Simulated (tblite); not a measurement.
# Run report: C2H6O4S2Si, geometry relaxation (part 1 of 2)

C2H6O4S2Si, computed with GFN2-xTB geometry optimisation, gas phase (tblite 0.8.0).

It belongs to a series of runs on one base structure; here: H on C replaced by SO3H.

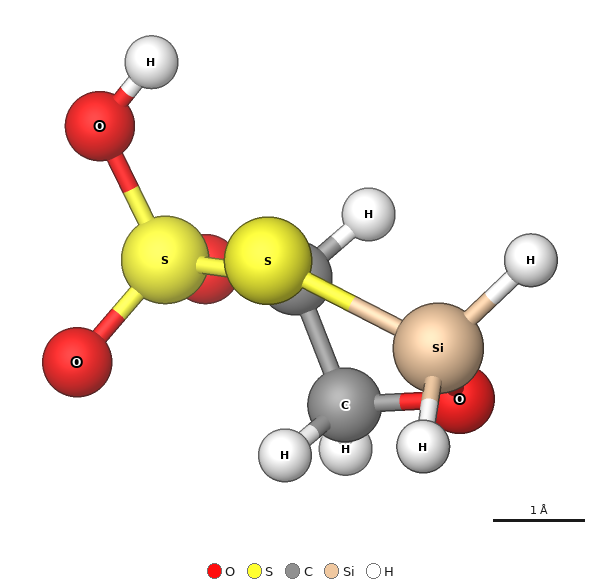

*The input geometry (ball-and-stick view, seen at a tilt).*

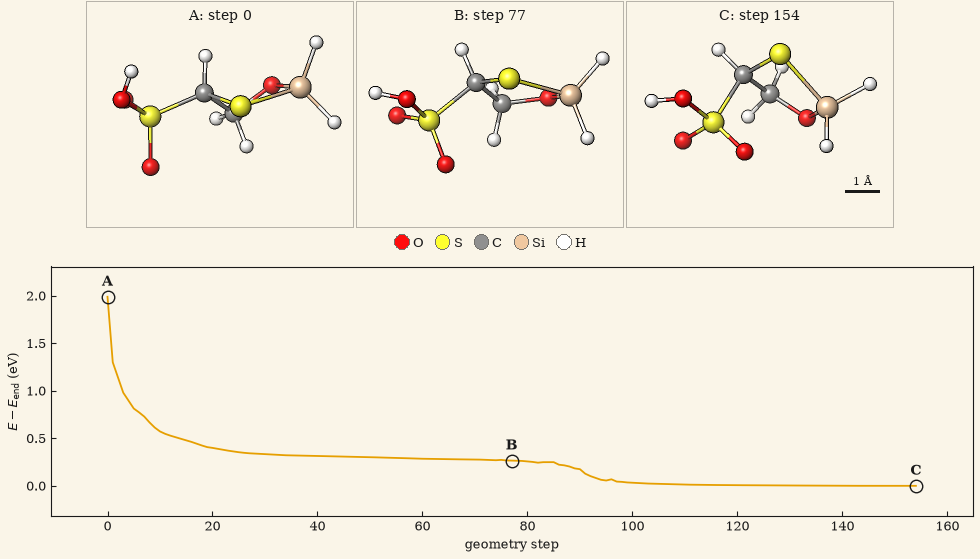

*Frames of the relaxation (ball-and-stick view, seen at a tilt) above the curves, on which the letters mark them (steps are counted from 0).*

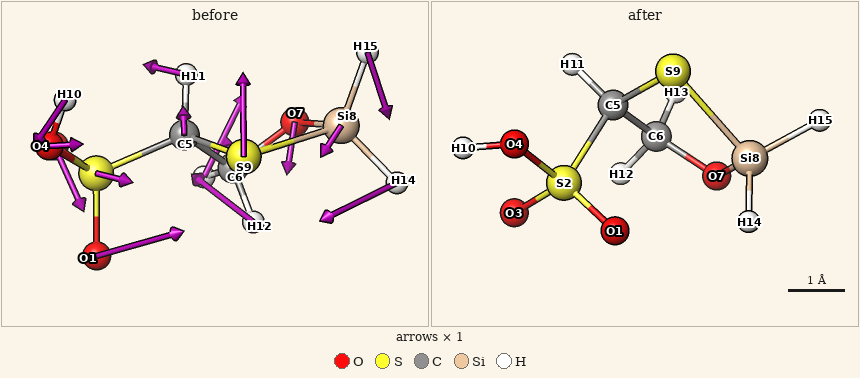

*Before (left) and after (right) the relaxation, at one scale (ball-and-stick view, seen at a tilt). The pink arrows give the displacements, at true length.*

Over 154 geometry steps the energy falls by 1.989 eV. The largest force component goes from 5.1 to 0.007 eV/Å. The largest move after the best rigid fit is that of O1, 2.01 Å. Largest moves by element: O 2.01 Å, H 1.97 Å, S 1.61 Å, Si 0.74 Å, C 0.68 Å. Distances before and after: O7–Si8 1.741 → 1.628 Å, O1–S2 1.508 → 1.425 Å, S2–O3 1.507 → 1.432 Å, S2–C5 1.751 → 1.819 Å. Among the angles that change: O1–S2–O3 104.5° → 118.8°, C6–C5–S9 97.4° → 111.1°, C6–O7–Si8 106.4° → 119.6°. (Atoms are counted from 1 in the order of the input.)

These pictures come from the run below.

Input file
```
{"job": {"kind": "relax", "xc": "GFN2-xTB", "basis": "xTB"}, "charge": 0, "multiplicity": 1}
O     -1.877100    -2.009800     0.223700
S     -1.927100    -0.554300    -0.169200
O     -2.345300    -0.568400    -1.617400
O     -3.100800     0.281500     0.657800
C     -0.350500     0.207200    -0.124800
C      0.781900    -0.636700    -0.670600
O      1.901300     0.203200    -0.808600
Si     2.316700     0.735900     0.796200
S      0.312500     0.421900     1.576800
H     -2.926700     1.223900     0.792500
H     -0.301000     1.213900    -0.566700
H      1.028700    -1.376200     0.152000
H      0.523600    -1.154600    -1.600600
H      3.286300    -0.135800     1.434200
H      2.673100     2.156200     0.794100
```

The first line tells a small driver script what to run in tblite; the rest is the geometry in Å.

Run as:
```bash
OMP_NUM_THREADS=1 python <driver script> task.json out
```

The program's output
```
step      E/eV     max force
  0    -866.63067    7.028
  1    -867.32003    2.118
  2    -867.47998    0.986
  3    -867.63990    1.219
  4    -867.72327    0.972
  5    -867.80638    0.830
  6    -867.84651    0.741
  7    -867.89106    0.888
  8    -867.95260    0.996
  9    -868.00674    0.767
 10    -868.04766    0.527
 11    -868.07318    0.364
 12    -868.09235    0.408
 13    -868.10831    0.400
 14    -868.12523    0.351
 15    -868.14149    0.341
 16    -868.15772    0.390
 17    -868.17700    0.526
 18    -868.19573    0.441
 19    -868.21255    0.274
 20    -868.22062    0.220
 21    -868.23066    0.418
 22    -868.23980    0.396
 23    -868.24993    0.255
 24    -868.25805    0.263
 25    -868.26609    0.217
 26    -868.27233    0.262
 27    -868.27726    0.159
 28    -868.28031    0.155
 29    -868.28310    0.172
 30    -868.28593    0.157
 31    -868.28961    0.174
 32    -868.29305    0.133
 33    -868.29634    0.131
 34    -868.29826    0.137
 35    -868.29972    0.111
 36    -868.30081    0.087
 37    -868.30217    0.091
 38    -868.30308    0.077
 39    -868.30440    0.075
 40    -868.30564    0.087
 41    -868.30696    0.095
 42    -868.30814    0.090
 43    -868.30929    0.076
 44    -868.31053    0.086
 45    -868.31193    0.092
 46    -868.31345    0.098
 47    -868.31464    0.187
 48    -868.31597    0.125
 49    -868.31721    0.100
 50    -868.31905    0.091
 51    -868.31997    0.101
 52    -868.32200    0.085
 53    -868.32328    0.086
 54    -868.32466    0.090
 55    -868.32608    0.130
 56    -868.32751    0.141
 57    -868.32947    0.180
 58    -868.33137    0.211
 59    -868.33331    0.174
 60    -868.33481    0.143
 61    -868.33582    0.064
 62    -868.33645    0.148
 63    -868.33728    0.087
 64    -868.33812    0.054
 65    -868.33964    0.086
 66    -868.34002    0.062
 67    -868.34109    0.058
 68    -868.34163    0.070
 69    -868.34227    0.087
 70    -868.34302    0.080
 71    -868.34402    0.080
 72    -868.34575    0.108
 73    -868.34779    0.157
 74    -868.35031    0.130
 75    -868.34679    0.445
 76    -868.35282    0.071
 77    -868.35386    0.064
 78    -868.35601    0.141
 79    -868.35798    0.217
 80    -868.36320    0.274
 81    -868.36827    0.364
 82    -868.37627    0.489
 83    -868.37081    1.117
 84    -868.37081    0.598
 85    -868.37061    0.864
 86    -868.39765    0.240
 87    -868.40395    0.794
 88    -868.41638    0.525
 89    -868.43626    0.265
 90    -868.44469    0.988
 91    -868.49186    0.462
 92    -868.51754    0.685
 93    -868.53704    0.414
 94    -868.55611    0.295
 95    -868.56384    0.503
 96    -868.55113    0.914
 97    -868.57515    0.389
 98    -868.57807    0.330
 99    -868.58418    0.176
100    -868.58722    0.147
101    -868.59036    0.135
102    -868.59351    0.107
103    -868.59581    0.135
104    -868.59737    0.151
105    -868.59872    0.096
106    -868.60009    0.104
107    -868.60185    0.121
108    -868.60343    0.126
109    -868.60515    0.125
110    -868.60652    0.132
111    -868.60772    0.139
112    -868.60856    0.094
113    -868.60927    0.103
114    -868.60999    0.083
115    -868.61071    0.060
116    -868.61113    0.036
117    -868.61137    0.042
118    -868.61162    0.041
119    -868.61201    0.057
120    -868.61260    0.061
121    -868.61328    0.056
122    -868.61380    0.047
123    -868.61408    0.031
124    -868.61425    0.030
125    -868.61441    0.026
126    -868.61457    0.028
127    -868.61476    0.031
128    -868.61501    0.042
129    -868.61535    0.050
130    -868.61577    0.047
131    -868.61623    0.044
132    -868.61666    0.051
133    -868.61699    0.046
134    -868.61722    0.035
135    -868.61739    0.033
136    -868.61758    0.031
137    -868.61786    0.055
138    -868.61828    0.079
139    -868.61876    0.079
140    -868.61911    0.049
141    -868.61927    0.027
142    -868.61935    0.019
143    -868.61941    0.017
144    -868.61945    0.016
145    -868.61948    0.016
146    -868.61951    0.015
147    -868.61953    0.012
148    -868.61955    0.012
149    -868.61957    0.013
150    -868.61960    0.019
151    -868.61964    0.017
152    -868.61969    0.017
153    -868.61973    0.012
154    -868.61975    0.009
```

Trajectory as extended XYZ (Å, eV, eV/Å), 15 of the 155 frames kept, from step=0 to step=154
```
15
Properties=species:S:1:pos:R:3:forces:R:3 step=0 energy=-866.63067
O    -1.8771   -2.0098    0.2237    0.2870   4.0190   0.4960
S    -1.9271   -0.5543   -0.1692   -3.2010  -5.0620  -3.6780
O    -2.3453   -0.5684   -1.6174    1.1120   1.2570   3.0280
O    -3.1008    0.2815    0.6578    1.5660  -0.3370  -0.1400
C    -0.3505    0.2072   -0.1248    1.7420   1.1630   1.1230
C     0.7819   -0.6367   -0.6706    0.1790  -0.9400   0.1320
O     1.9013    0.2032   -0.8086    0.2770   0.3360   2.0050
Si    2.3167    0.7359    0.7962   -0.2200   0.0000  -1.6600
S     0.3125    0.4219    1.5768   -0.5010   0.5850   0.5730
H    -2.9267    1.2239    0.7925    0.0080  -0.4130  -0.1660
H    -0.3010    1.2139   -0.5667   -0.6120  -0.4210  -0.2040
H     1.0287   -1.3762    0.1520   -0.5050  -0.0240  -1.2770
H     0.5236   -1.1546   -1.6006    0.2010   0.2500   0.0090
H     3.2863   -0.1358    1.4342   -0.1390  -0.0930  -0.0500
H     2.6731    2.1562    0.7941   -0.1950  -0.3200  -0.1890
15
Properties=species:S:1:pos:R:3:forces:R:3 step=11 energy=-868.07318
O    -1.8507   -1.9519    0.3209    0.0440   0.0620   0.0120
S    -1.8861   -0.6217   -0.1735    0.0600  -0.3360  -0.1270
O    -2.2308   -0.4033   -1.5470   -0.2750   0.0200   0.1870
O    -2.8448    0.2021    0.7987    0.1070   0.0440  -0.0200
C    -0.2948    0.2094   -0.0432   -0.1950   0.0400   0.0110
C     0.7743   -0.6677   -0.6604   -0.1480   0.2580  -0.0270
O     1.9559    0.0845   -0.6131    0.1090  -0.2590  -0.1380
Si    2.2662    0.7574    0.8340    0.1340  -0.0350   0.0700
S     0.2351    0.6503    1.6149    0.1480  -0.0160   0.0950
H    -2.8699    1.1431    0.6145   -0.1010  -0.0080  -0.0860
H    -0.4776    1.1154   -0.6288    0.1970  -0.1060  -0.0190
H     0.8666   -1.5984   -0.0712   -0.0620   0.2520  -0.2550
H     0.5382   -0.9061   -1.7017    0.0280   0.0130   0.0640
H     3.1968   -0.1587    1.4706   -0.0680   0.1340   0.2780
H     2.6171    2.1535    0.6549    0.0220  -0.0620  -0.0430
15
Properties=species:S:1:pos:R:3:forces:R:3 step=22 energy=-868.23980
O    -1.7478   -1.9609    0.3645    0.0630   0.0060   0.0110
S    -1.8700   -0.6385   -0.1322    0.0550   0.1480   0.1100
O    -2.4118   -0.4209   -1.4410    0.0940  -0.0310   0.1010
O    -2.7303    0.2193    0.9060   -0.0240   0.1280  -0.1890
C    -0.2823    0.2433   -0.0813    0.0850   0.0260   0.0220
C     0.7647   -0.6322   -0.7287    0.0210  -0.0440  -0.0690
O     2.0397   -0.0698   -0.5538   -0.0920  -0.0500   0.0690
Si    2.3229    0.7090    0.8494   -0.3930  -0.0480  -0.0110
S     0.2685    0.6532    1.5842    0.0060  -0.0240   0.0130
H    -2.9771    1.0434    0.4729   -0.1240  -0.1260   0.1760
H    -0.4526    1.1639   -0.6383   -0.0270  -0.0150  -0.0770
H     0.7291   -1.6273   -0.2633   -0.0290   0.0920  -0.0950
H     0.5460   -0.7218   -1.7964    0.1610  -0.0500  -0.0340
H     3.1337   -0.0351    1.7828    0.0950  -0.0780   0.0230
H     2.6629    2.0823    0.5447    0.1090   0.0660  -0.0510
15
Properties=species:S:1:pos:R:3:forces:R:3 step=33 energy=-868.29634
O    -1.6517   -1.9008    0.4505    0.0110  -0.0490   0.0430
S    -1.8397   -0.6042   -0.0929    0.0760  -0.0240   0.0210
O    -2.4387   -0.4677   -1.3853   -0.0400   0.0420   0.0060
O    -2.6885    0.2606    0.9477    0.0000  -0.0210  -0.0080
C    -0.2600    0.2781   -0.1348    0.0480   0.0480  -0.0250
C     0.7822   -0.6173   -0.7762   -0.0640  -0.0230  -0.0680
O     2.0744   -0.1768   -0.4727   -0.0690  -0.0530   0.0320
Si    2.2944    0.6797    0.8908    0.1030   0.0420  -0.0330
S     0.2396    0.6696    1.5469   -0.0830   0.0910   0.0460
H    -3.1928    0.9490    0.5111   -0.0490   0.0010  -0.0360
H    -0.4351    1.1891   -0.7041   -0.0280   0.0400  -0.0070
H     0.6243   -1.6371   -0.4074    0.0870  -0.0090   0.0290
H     0.6701   -0.6143   -1.8628   -0.0160  -0.0180  -0.0660
H     3.0947   -0.0099    1.8765    0.0260  -0.0640   0.0090
H     2.7223    2.0101    0.4822   -0.0020  -0.0020   0.0580
15
Properties=species:S:1:pos:R:3:forces:R:3 step=44 energy=-868.31053
O    -1.5966   -1.8708    0.5011   -0.0140  -0.0090   0.0090
S    -1.8232   -0.5889   -0.0669    0.0110  -0.0400  -0.0270
O    -2.4575   -0.4908   -1.3483    0.0160  -0.0100   0.0730
O    -2.6830    0.2836    0.9639    0.0530  -0.0120  -0.0580
C    -0.2524    0.3124   -0.1647   -0.0430   0.0090   0.0040
C     0.7844   -0.6050   -0.7939   -0.0320   0.0250  -0.0010
O     2.0816   -0.2170   -0.4450   -0.0320   0.0370  -0.0050
Si    2.3088    0.6580    0.9044    0.0260  -0.0320   0.0300
S     0.2349    0.7798    1.5027    0.0160  -0.0360   0.0100
H    -3.2998    0.8514    0.4977   -0.0190   0.0000  -0.0060
H    -0.4569    1.2035   -0.7555    0.0150  -0.0010  -0.0460
H     0.6018   -1.6300   -0.4530   -0.0070   0.0120   0.0850
H     0.7033   -0.5877   -1.8834   -0.0190   0.0450  -0.0550
H     3.0882   -0.0786    1.8777   -0.0410  -0.0060  -0.0010
H     2.7618    1.9879    0.5327    0.0690   0.0190  -0.0110
```

Cost: the GFN2-xTB geometry optimisation behind this (15 atoms in its input) needed 2.5 s of wall time on one thread of Arm Neoverse N1, with a peak memory of 0.18 GiB. The host was shared with other jobs.
